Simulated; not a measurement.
# Distances in 50SiO₂–25Al₂O₃–25CaO (mol %) glass

A 50SiO₂–25Al₂O₃–25CaO (mol %) glass at 2.71 g/cm³. 156 atoms were held at 4500 K as a melt, then quenched to 300 K at 20 K/ps, with the pair potential of Pedone and co-workers (2006); the structure is a snapshot at 300 K. The density was set from the start. g(r) compares the number of pairs at each distance with that of a uniform spread of atoms; distances are smeared by 0.07 Å. Other pairs aren't drawn.

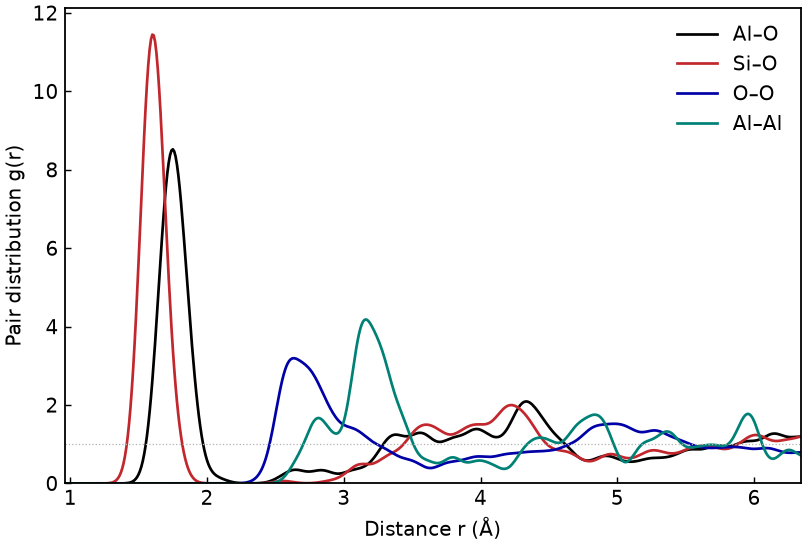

The Al–O bonds average 1.77 Å, with a spread of 0.08 Å. Any cutoff between 2.10 and 2.54 Å counts the same neighbours: every Al atom has four. The Si–O bonds average 1.62 Å, with a spread of 0.06 Å, and no Si–O pair lies between 1.80 and 2.55 Å, so neighbours can be counted without a choice of cutoff: every Si atom has four. The curves end at 6.3 Å, half the width of the periodic box.

Values given without a source come from calculations.

The run (SCF, PBE, CaAl2Si2O8, 156 atoms, k-mesh 1×1×1, cutoff 420 eV) took 18 s on 4 threads of Intel Xeon Platinum 8488C (Sapphire Rapids), shared host.
